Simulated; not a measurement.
# K on the Al(100) surface

K atoms on one face of an Al(100) slab of four planes, one for every four atoms of the outermost plane. The atoms were relaxed with PBE. Deeper planes are drawn paler.

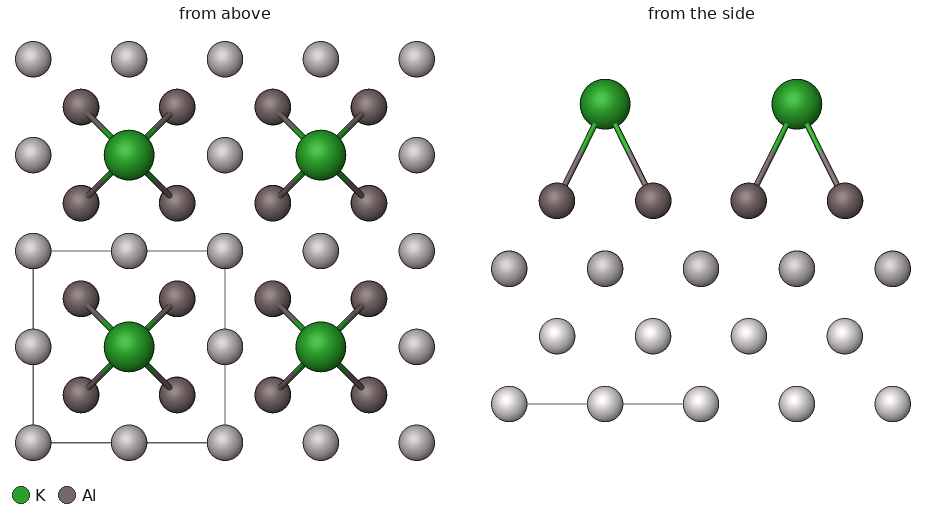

Each K sits in a hollow between four atoms, 2.89 Å above the outermost plane of Al, with K–Al distances of 3.53 Å. Whether another site would be lower in energy isn't told by this run.

Cost of the run (relaxation of atoms and DOS, PBE, KAl16, 17 atoms, k-mesh 6×6×1, cutoff 420 eV): 87 s of wall time on 2 threads of Arm Neoverse V1, shared host.
